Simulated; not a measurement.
C2H4Si2: molecular dynamics (part 1 of 4)

The run: molecular dynamics of C2H4Si2. Method and program: UKS BLYP-D4/6-31G*.

It belongs to a series of runs on one base structure; here: dynamics from the start. Figures and captions count atoms from 1; the log counts them from 0 in places.

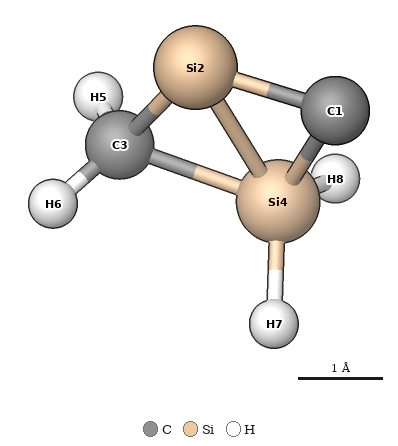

**Figure 1.** The input geometry (ball-and-stick view, seen at a tilt; atoms are numbered from 1 in the order of the input). Bond lengths as drawn: C–H 1.10 Å, C–Si 1.76 to 2.02 Å, H–Si 1.50 Å and Si–Si 2.28 Å.

## Input
```yaml
crystal:
  periodic: [false, false, false]
  atoms:
    - { symbol: C, position_ang: [0.028062, -1.725656, 1.277851] }
    - { symbol: Si, position_ang: [1.067604, -0.301892, 1.272549] }
    - { symbol: C, position_ang: [0.607922, 0.966505, -0.10023] }
    - { symbol: Si, position_ang: [-0.650719, -0.609303, -0.200463] }
    - { symbol: H, position_ang: [1.312961, 1.090453, -0.93652] }
    - { symbol: H, position_ang: [0.174483, 1.927115, 0.217904] }
    - { symbol: H, position_ang: [-2.042895, -0.106214, 0.016961] }
    - { symbol: H, position_ang: [-0.497418, -1.241009, -1.548051] }
magnetization:
  spin_polarized: true
basis:
  gaussian: { orbitals: "6-31G*" }
hamiltonian:
  xc: blyp
  dispersion: d4
md:
  timestep: 0.25
  n_steps: 100
  ensemble: nvt_langevin
  temperature: 300.0
  initial_velocities: maxwell_boltzmann
  seed: 986311
  friction: 0.05
```

Run on 2 threads of Arm Neoverse N1, 16 GiB of memory available, shared host.

Launch command:
```bash
dft run input.yaml --threads 2 --pin off --max-ram 3072MiB --backend cpu --events-out ev --progress --plain --runs-dir out
```

## The program's output
```
Engine: dft, aarch64-unknown-linux-gnu
Functional definition: BLYP
  parameter beta = 0.0042
  parameter a = 0.04918
  parameter b = 0.132
  parameter c = 0.2533
  parameter d = 0.349
  exchange = b88_x(beta = beta)
  correlation = lyp_c(a = a, b = b, c = c, d = d)
906 factors; their error is unknown
mean field evaluation 1: about -17869.0120 eV, gradient 5.6e1 eV
mean field evaluation 2: about -17782.4395 eV, gradient 9.9e1 eV
mean field evaluation 4: about -17882.6998 eV, gradient 2.8e1 eV
mean field evaluation 8: about -17887.0599 eV, gradient 4.6e-1 eV
mean field evaluation 16: about -17886.9774 eV, gradient 1.0e-4 eV
mean field evaluation 32: about -17886.9376 eV, gradient 9.2e-1 eV
mean field -17886.97737035 eV, -657.3342941317 hartree, gradient 6.7e-6 eV, S^2 0.000000; 4 other end points of the search recorded, 0 dependent functions left out
the calculation of the forces begins
reference -17886.97768126 eV, -657.3343055572 hartree; 22, 22 occupied and 54, 54 virtual orbitals, 906 factors
md step     0: t =     0.00 fs  T =   262.5 K  F+E_penalty+E_count = -17887.45656186 eV  E_kin = 0.271446 eV  (110 SCF iters)
these checks for a lower state are left out or cut short: starts, cluster_reference, orbital_swaps, neighbouring_geometries, increment
906 factors; their error is unknown
mean field -17886.97711157 eV, -657.3342846217 hartree, gradient 9.5e-6 eV, S^2 0.000000; 0 other end points of the search recorded, 0 dependent functions left out
the calculation of the forces begins
reference -17886.97742240 eV, -657.3342960444 hartree; 22, 22 occupied and 54, 54 virtual orbitals, 906 factors
md step     1: t =     0.25 fs  T =   244.2 K  F+E_penalty+E_count = -17887.45612280 eV  E_kin = 0.252535 eV  (37 SCF iters)
[... from here on the SCF iterations and repeated set-up lines of each step are left out, up to the last step ...]
md step     2: t =     0.50 fs  T =   244.2 K  F+E_penalty+E_count = -17887.45504864 eV  E_kin = 0.252478 eV  (38 SCF iters)
md step     3: t =     0.75 fs  T =   250.7 K  F+E_penalty+E_count = -17887.45331061 eV  E_kin = 0.259286 eV  (37 SCF iters)
md step     4: t =     1.00 fs  T =   261.0 K  F+E_penalty+E_count = -17887.45089102 eV  E_kin = 0.269857 eV  (37 SCF iters)
md step     5: t =     1.25 fs  T =   273.7 K  F+E_penalty+E_count = -17887.44775730 eV  E_kin = 0.283001 eV  (37 SCF iters)
md step     6: t =     1.50 fs  T =   276.2 K  F+E_penalty+E_count = -17887.44378031 eV  E_kin = 0.285570 eV  (36 SCF iters)
md step     7: t =     1.75 fs  T =   270.8 K  F+E_penalty+E_count = -17887.43925634 eV  E_kin = 0.279980 eV  (36 SCF iters)
md step     8: t =     2.00 fs  T =   244.3 K  F+E_penalty+E_count = -17887.43396142 eV  E_kin = 0.252599 eV  (36 SCF iters)
md step     9: t =     2.25 fs  T =   247.1 K  F+E_penalty+E_count = -17887.42813426 eV  E_kin = 0.255481 eV  (35 SCF iters)
md step    10: t =     2.50 fs  T =   260.2 K  F+E_penalty+E_count = -17887.42179681 eV  E_kin = 0.269077 eV  (34 SCF iters)
md step    11: t =     2.75 fs  T =   265.1 K  F+E_penalty+E_count = -17887.41536881 eV  E_kin = 0.274169 eV  (35 SCF iters)
md step    12: t =     3.00 fs  T =   270.3 K  F+E_penalty+E_count = -17887.40929279 eV  E_kin = 0.279522 eV  (34 SCF iters)
md step    13: t =     3.25 fs  T =   247.0 K  F+E_penalty+E_count = -17887.40266319 eV  E_kin = 0.255453 eV  (35 SCF iters)
md step    14: t =     3.50 fs  T =   216.7 K  F+E_penalty+E_count = -17887.39596936 eV  E_kin = 0.224135 eV  (37 SCF iters)
md step    15: t =     3.75 fs  T =   215.3 K  F+E_penalty+E_count = -17887.38990815 eV  E_kin = 0.222683 eV  (33 SCF iters)
md step    16: t =     4.00 fs  T =   230.1 K  F+E_penalty+E_count = -17887.38369256 eV  E_kin = 0.237978 eV  (36 SCF iters)
md step    17: t =     4.25 fs  T =   213.7 K  F+E_penalty+E_count = -17887.37692625 eV  E_kin = 0.220984 eV  (34 SCF iters)
md step    18: t =     4.50 fs  T =   222.2 K  F+E_penalty+E_count = -17887.36881392 eV  E_kin = 0.229784 eV  (33 SCF iters)
md step    19: t =     4.75 fs  T =   217.1 K  F+E_penalty+E_count = -17887.35958914 eV  E_kin = 0.224480 eV  (33 SCF iters)
md step    20: t =     5.00 fs  T =   195.9 K  F+E_penalty+E_count = -17887.35095177 eV  E_kin = 0.202537 eV  (34 SCF iters)
md step    21: t =     5.25 fs  T =   182.0 K  F+E_penalty+E_count = -17887.34325467 eV  E_kin = 0.188182 eV  (33 SCF iters)
md step    22: t =     5.50 fs  T =   196.3 K  F+E_penalty+E_count = -17887.33534849 eV  E_kin = 0.202938 eV  (36 SCF iters)
md step    23: t =     5.75 fs  T =   206.8 K  F+E_penalty+E_count = -17887.32663567 eV  E_kin = 0.213812 eV  (35 SCF iters)
md step    24: t =     6.00 fs  T =   190.4 K  F+E_penalty+E_count = -17887.31765587 eV  E_kin = 0.196845 eV  (32 SCF iters)
md step    25: t =     6.25 fs  T =   197.9 K  F+E_penalty+E_count = -17887.30862122 eV  E_kin = 0.204672 eV  (33 SCF iters)
md step    26: t =     6.50 fs  T =   169.5 K  F+E_penalty+E_count = -17887.30048136 eV  E_kin = 0.175307 eV  (33 SCF iters)
md step    27: t =     6.75 fs  T =   168.0 K  F+E_penalty+E_count = -17887.29376774 eV  E_kin = 0.173771 eV  (33 SCF iters)
md step    28: t =     7.00 fs  T =   176.9 K  F+E_penalty+E_count = -17887.28725366 eV  E_kin = 0.182901 eV  (33 SCF iters)
md step    29: t =     7.25 fs  T =   161.7 K  F+E_penalty+E_count = -17887.28046701 eV  E_kin = 0.167231 eV  (33 SCF iters)
md step    30: t =     7.50 fs  T =   146.9 K  F+E_penalty+E_count = -17887.27377553 eV  E_kin = 0.151952 eV  (33 SCF iters)
md step    31: t =     7.75 fs  T =   140.2 K  F+E_penalty+E_count = -17887.26783187 eV  E_kin = 0.144997 eV  (33 SCF iters)
md step    32: t =     8.00 fs  T =   141.3 K  F+E_penalty+E_count = -17887.26292694 eV  E_kin = 0.146091 eV  (32 SCF iters)
md step    33: t =     8.25 fs  T =   134.1 K  F+E_penalty+E_count = -17887.25916923 eV  E_kin = 0.138699 eV  (33 SCF iters)
md step    34: t =     8.50 fs  T =   136.1 K  F+E_penalty+E_count = -17887.25644030 eV  E_kin = 0.140688 eV  (33 SCF iters)
md step    35: t =     8.75 fs  T =   131.5 K  F+E_penalty+E_count = -17887.25397303 eV  E_kin = 0.135963 eV  (34 SCF iters)
md step    36: t =     9.00 fs  T =   129.3 K  F+E_penalty+E_count = -17887.25267556 eV  E_kin = 0.133703 eV  (34 SCF iters)
md step    37: t =     9.25 fs  T =   142.2 K  F+E_penalty+E_count = -17887.25293785 eV  E_kin = 0.147069 eV  (32 SCF iters)
md step    38: t =     9.50 fs  T =   169.0 K  F+E_penalty+E_count = -17887.25375671 eV  E_kin = 0.174770 eV  (33 SCF iters)
md step    39: t =     9.75 fs  T =   167.1 K  F+E_penalty+E_count = -17887.25459076 eV  E_kin = 0.172842 eV  (34 SCF iters)
md step    40: t =    10.00 fs  T =   155.4 K  F+E_penalty+E_count = -17887.25553764 eV  E_kin = 0.160736 eV  (34 SCF iters)
md step    41: t =    10.25 fs  T =   164.1 K  F+E_penalty+E_count = -17887.25620071 eV  E_kin = 0.169699 eV  (33 SCF iters)
md step    42: t =    10.50 fs  T =   185.0 K  F+E_penalty+E_count = -17887.25627305 eV  E_kin = 0.191294 eV  (34 SCF iters)
md step    43: t =    10.75 fs  T =   200.4 K  F+E_penalty+E_count = -17887.25566305 eV  E_kin = 0.207231 eV  (34 SCF iters)
md step    44: t =    11.00 fs  T =   199.1 K  F+E_penalty+E_count = -17887.25371375 eV  E_kin = 0.205914 eV  (34 SCF iters)
md step    45: t =    11.25 fs  T =   187.6 K  F+E_penalty+E_count = -17887.24997238 eV  E_kin = 0.194002 eV  (34 SCF iters)
md step    46: t =    11.50 fs  T =   144.6 K  F+E_penalty+E_count = -17887.24493858 eV  E_kin = 0.149492 eV  (32 SCF iters)
md step    47: t =    11.75 fs  T =   137.8 K  F+E_penalty+E_count = -17887.24016879 eV  E_kin = 0.142476 eV  (34 SCF iters)
md step    48: t =    12.00 fs  T =   118.0 K  F+E_penalty+E_count = -17887.23621022 eV  E_kin = 0.122029 eV  (34 SCF iters)
md step    49: t =    12.25 fs  T =   117.0 K  F+E_penalty+E_count = -17887.23341726 eV  E_kin = 0.121021 eV  (33 SCF iters)
md step    50: t =    12.50 fs  T =   104.1 K  F+E_penalty+E_count = -17887.23186882 eV  E_kin = 0.107683 eV  (32 SCF iters)
md step    51: t =    12.75 fs  T =    99.1 K  F+E_penalty+E_count = -17887.23193456 eV  E_kin = 0.102524 eV  (33 SCF iters)
md step    52: t =    13.00 fs  T =    91.9 K  F+E_penalty+E_count = -17887.23390826 eV  E_kin = 0.094988 eV  (32 SCF iters)
md step    53: t =    13.25 fs  T =    87.2 K  F+E_penalty+E_count = -17887.23813013 eV  E_kin = 0.090204 eV  (32 SCF iters)
md step    54: t =    13.50 fs  T =   116.8 K  F+E_penalty+E_count = -17887.24550237 eV  E_kin = 0.120814 eV  (32 SCF iters)
md step    55: t =    13.75 fs  T =   130.7 K  F+E_penalty+E_count = -17887.25572437 eV  E_kin = 0.135198 eV  (33 SCF iters)
md step    56: t =    14.00 fs  T =   151.0 K  F+E_penalty+E_count = -17887.26837510 eV  E_kin = 0.156191 eV  (32 SCF iters)
md step    57: t =    14.25 fs  T =   180.0 K  F+E_penalty+E_count = -17887.28206878 eV  E_kin = 0.186102 eV  (33 SCF iters)
md step    58: t =    14.50 fs  T =   231.7 K  F+E_penalty+E_count = -17887.29571169 eV  E_kin = 0.239545 eV  (33 SCF iters)
md step    59: t =    14.75 fs  T =   260.9 K  F+E_penalty+E_count = -17887.30905267 eV  E_kin = 0.269835 eV  (33 SCF iters)
md step    60: t =    15.00 fs  T =   307.0 K  F+E_penalty+E_count = -17887.32107555 eV  E_kin = 0.317465 eV  (34 SCF iters)
md step    61: t =    15.25 fs  T =   286.9 K  F+E_penalty+E_count = -17887.33005896 eV  E_kin = 0.296677 eV  (33 SCF iters)
md step    62: t =    15.50 fs  T =   279.7 K  F+E_penalty+E_count = -17887.33532354 eV  E_kin = 0.289185 eV  (103 SCF iters)
md step    63: t =    15.75 fs  T =   269.9 K  F+E_penalty+E_count = -17887.33789203 eV  E_kin = 0.279130 eV  (33 SCF iters)
md step    64: t =    16.00 fs  T =   301.1 K  F+E_penalty+E_count = -17887.33854689 eV  E_kin = 0.311379 eV  (31 SCF iters)
md step    65: t =    16.25 fs  T =   298.6 K  F+E_penalty+E_count = -17887.33717582 eV  E_kin = 0.308805 eV  (32 SCF iters)
md step    66: t =    16.50 fs  T =   302.0 K  F+E_penalty+E_count = -17887.33346109 eV  E_kin = 0.312244 eV  (33 SCF iters)
md step    67: t =    16.75 fs  T =   271.1 K  F+E_penalty+E_count = -17887.32885559 eV  E_kin = 0.280386 eV  (32 SCF iters)
md step    68: t =    17.00 fs  T =   259.6 K  F+E_penalty+E_count = -17887.32421066 eV  E_kin = 0.268405 eV  (33 SCF iters)
md step    69: t =    17.25 fs  T =   258.1 K  F+E_penalty+E_count = -17887.31928046 eV  E_kin = 0.266858 eV  (33 SCF iters)
md step    70: t =    17.50 fs  T =   270.8 K  F+E_penalty+E_count = -17887.31499387 eV  E_kin = 0.280053 eV  (33 SCF iters)
md step    71: t =    17.75 fs  T =   280.9 K  F+E_penalty+E_count = -17887.31051702 eV  E_kin = 0.290504 eV  (30 SCF iters)
md step    72: t =    18.00 fs  T =   279.1 K  F+E_penalty+E_count = -17887.30525242 eV  E_kin = 0.288629 eV  (32 SCF iters)
md step    73: t =    18.25 fs  T =   302.6 K  F+E_penalty+E_count = -17887.29991425 eV  E_kin = 0.312896 eV  (31 SCF iters)
md step    74: t =    18.50 fs  T =   266.6 K  F+E_penalty+E_count = -17887.29414725 eV  E_kin = 0.275665 eV  (32 SCF iters)
md step    75: t =    18.75 fs  T =   290.3 K  F+E_penalty+E_count = -17887.28866787 eV  E_kin = 0.300177 eV  (33 SCF iters)
md step    76: t =    19.00 fs  T =   279.1 K  F+E_penalty+E_count = -17887.28472291 eV  E_kin = 0.288592 eV  (31 SCF iters)
md step    77: t =    19.25 fs  T =   278.2 K  F+E_penalty+E_count = -17887.28283742 eV  E_kin = 0.287706 eV  (31 SCF iters)
md step    78: t =    19.50 fs  T =   289.0 K  F+E_penalty+E_count = -17887.28268570 eV  E_kin = 0.298828 eV  (31 SCF iters)
md step    79: t =    19.75 fs  T =   268.0 K  F+E_penalty+E_count = -17887.28291636 eV  E_kin = 0.277145 eV  (33 SCF iters)
md step    80: t =    20.00 fs  T =   280.9 K  F+E_penalty+E_count = -17887.28232490 eV  E_kin = 0.290453 eV  (33 SCF iters)
md step    81: t =    20.25 fs  T =   263.6 K  F+E_penalty+E_count = -17887.28196420 eV  E_kin = 0.272547 eV  (33 SCF iters)
md step    82: t =    20.50 fs  T =   268.4 K  F+E_penalty+E_count = -17887.28223055 eV  E_kin = 0.277597 eV  (32 SCF iters)
md step    83: t =    20.75 fs  T =   257.0 K  F+E_penalty+E_count = -17887.28200233 eV  E_kin = 0.265719 eV  (33 SCF iters)
md step    84: t =    21.00 fs  T =   256.9 K  F+E_penalty+E_count = -17887.28087927 eV  E_kin = 0.265675 eV  (33 SCF iters)
md step    85: t =    21.25 fs  T =   263.9 K  F+E_penalty+E_count = -17887.27873307 eV  E_kin = 0.272919 eV  (33 SCF iters)
md step    86: t =    21.50 fs  T =   263.7 K  F+E_penalty+E_count = -17887.27613024 eV  E_kin = 0.272720 eV  (32 SCF iters)
md step    87: t =    21.75 fs  T =   250.2 K  F+E_penalty+E_count = -17887.27278717 eV  E_kin = 0.258724 eV  (34 SCF iters)
md step    88: t =    22.00 fs  T =   239.7 K  F+E_penalty+E_count = -17887.26877324 eV  E_kin = 0.247885 eV  (32 SCF iters)
md step    89: t =    22.25 fs  T =   279.4 K  F+E_penalty+E_count = -17887.26293280 eV  E_kin = 0.288905 eV  (32 SCF iters)
md step    90: t =    22.50 fs  T =   283.8 K  F+E_penalty+E_count = -17887.25544292 eV  E_kin = 0.293470 eV  (33 SCF iters)
md step    91: t =    22.75 fs  T =   300.5 K  F+E_penalty+E_count = -17887.24696457 eV  E_kin = 0.310705 eV  (32 SCF iters)
md step    92: t =    23.00 fs  T =   258.9 K  F+E_penalty+E_count = -17887.23656565 eV  E_kin = 0.267714 eV  (32 SCF iters)
md step    93: t =    23.25 fs  T =   264.4 K  F+E_penalty+E_count = -17887.22569363 eV  E_kin = 0.273431 eV  (34 SCF iters)
md step    94: t =    23.50 fs  T =   231.5 K  F+E_penalty+E_count = -17887.21654340 eV  E_kin = 0.239416 eV  (33 SCF iters)
md step    95: t =    23.75 fs  T =   234.1 K  F+E_penalty+E_count = -17887.20895026 eV  E_kin = 0.242050 eV  (33 SCF iters)
md step    96: t =    24.00 fs  T =   234.2 K  F+E_penalty+E_count = -17887.20279791 eV  E_kin = 0.242182 eV  (33 SCF iters)
md step    97: t =    24.25 fs  T =   242.5 K  F+E_penalty+E_count = -17887.19846647 eV  E_kin = 0.250733 eV  (34 SCF iters)
md step    98: t =    24.50 fs  T =   231.9 K  F+E_penalty+E_count = -17887.19574120 eV  E_kin = 0.239825 eV  (32 SCF iters)
md step    99: t =    24.75 fs  T =   223.4 K  F+E_penalty+E_count = -17887.19562295 eV  E_kin = 0.231046 eV  (32 SCF iters)
these checks for a lower state are left out or cut short: starts, cluster_reference, orbital_swaps, neighbouring_geometries, increment
906 factors; their error is unknown
mean field -17886.71623865 eV, -657.3246977187 hartree, gradient 2.2e-5 eV, S^2 0.000000; 0 other end points of the search recorded, 0 dependent functions left out
the calculation of the forces begins
reference -17886.71655223 eV, -657.3247092426 hartree; 22, 22 occupied and 54, 54 virtual orbitals, 906 factors
906 factors; their error is unknown
mean field evaluation 768: about -17886.7162 eV, gradient 2.5e-6 eV
mean field -17886.71623865 eV, -657.3246977187 hartree, gradient 2.1e-5 eV, S^2 0.000000; 5 other end points of the search recorded, 0 dependent functions left out
the calculation of the forces begins
reference -17886.71655223 eV, -657.3247092426 hartree; 22, 22 occupied and 54, 54 virtual orbitals, 906 factors
md step   100: t =    25.00 fs  T =   235.3 K  F+E_penalty+E_count = -17887.19682680 eV  E_kin = 0.243321 eV  (106 SCF iters)
```

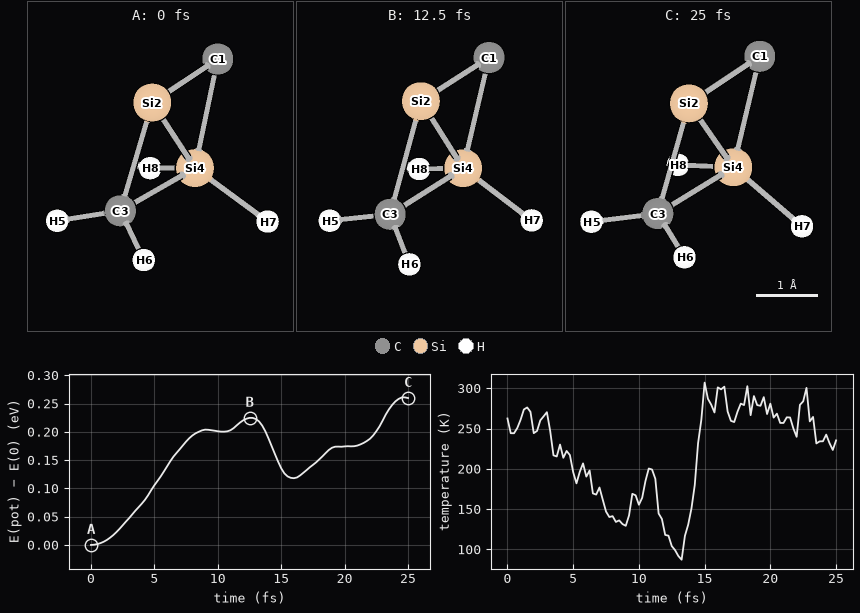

**Figure 2.** Frames of the molecular dynamics (ball-and-stick, seen at a tilt) above the curves, on which the letters mark them. The trajectory kept here has 101 frames over 25 fs. The temperature starts at 262 K, ranges from 87 to 307 K and averages 244 K over the second half. The potential energy ends 0.260 eV above its first value. After an unweighted best fit of the last frame on the first, the root-mean-square displacement is 0.11 Å.

```
Total energy: -17887.19714038 eV, -657.3423705314 hartree
Atom 0 at     0.030221    -1.819724     1.283493 Å, force     0.248220     1.114785    -0.470630 eV/Å
Atom 1 at     1.052248    -0.333892     1.222440 Å, force    -0.200219    -0.509972     0.289449 eV/Å
Atom 2 at     0.538243     1.037767    -0.047508 Å, force     1.137493    -1.419989    -0.170941 eV/Å
Atom 3 at    -0.678951    -0.648948    -0.221758 Å, force     0.525085     0.560725     0.920604 eV/Å
Atom 4 at     1.338854     1.286360    -0.790660 Å, force    -0.655409    -0.137570     0.199913 eV/Å
Atom 5 at     0.079466     1.892125     0.397057 Å, force    -0.559105     0.994514     0.309744 eV/Å
Atom 6 at    -1.996629     0.003997     0.118397 Å, force    -0.007826    -0.397241    -0.453853 eV/Å
Atom 7 at    -0.298361    -1.121288    -1.555322 Å, force    -0.488239    -0.205253    -0.624285 eV/Å
Dipole moment:     0.100307     0.704786    -0.339083 e Å
```

## Trajectory as extended XYZ (Å, eV, eV/Å), 91 of the 101 frames kept, from step=0 to step=100
```
8
Properties=species:S:1:pos:R:3:forces:R:3 step=0 time_fs=0.0 energy=-17887.45656 temperature=262.5
C     0.0281   -1.7257    1.2779   -0.0030  -0.0061   0.0012
Si    1.0676   -0.3019    1.2725    0.0009   0.0058  -0.0023
C     0.6079    0.9665   -0.1002   -0.0023  -0.0026  -0.0015
Si   -0.6507   -0.6093   -0.2005   -0.0016  -0.0007  -0.0009
H     1.3130    1.0905   -0.9365    0.0017   0.0007   0.0001
H     0.1745    1.9271    0.2179    0.0003   0.0006   0.0005
H    -2.0429   -0.1062    0.0170    0.0031   0.0001   0.0007
H    -0.4974   -1.2410   -1.5481    0.0009   0.0022   0.0022
8
Properties=species:S:1:pos:R:3:forces:R:3 step=1 time_fs=0.2 energy=-17887.45612 temperature=244.2
C     0.0292   -1.7256    1.2788   -0.0348  -0.0342  -0.0135
Si    1.0672   -0.3033    1.2721    0.0334   0.0724  -0.0040
C     0.6067    0.9693   -0.0994   -0.0306  -0.0752   0.0360
Si   -0.6501   -0.6091   -0.2005   -0.0616   0.0038  -0.0275
H     1.3084    1.0889   -0.9365    0.0512   0.0140  -0.0439
H     0.1750    1.9304    0.2162   -0.0140   0.0214   0.0182
H    -2.0467   -0.1079    0.0120    0.0488  -0.0133   0.0078
H    -0.4977   -1.2398   -1.5504    0.0075   0.0111   0.0269
8
Properties=species:S:1:pos:R:3:forces:R:3 step=2 time_fs=0.5 energy=-17887.45505 temperature=244.2
C     0.0304   -1.7257    1.2795   -0.0658  -0.0621  -0.0277
Si    1.0667   -0.3047    1.2717    0.0669   0.1367  -0.0049
C     0.6054    0.9721   -0.0985   -0.0203  -0.1648   0.0314
Si   -0.6494   -0.6089   -0.2007   -0.1215   0.0109  -0.0468
H     1.3044    1.0878   -0.9375    0.0723   0.0215  -0.0537
H     0.1758    1.9328    0.2146   -0.0392   0.0674   0.0431
H    -2.0505   -0.1097    0.0073    0.0933  -0.0262   0.0142
H    -0.4977   -1.2384   -1.5526    0.0142   0.0167   0.0444
```

The BLYP-D4/6-31G* dynamics run behind this (8 atoms in its input) took 5.7 min (wall time) on 2 threads of Arm Neoverse N1. The machine was shared, so the time is rough. The program was a development build.
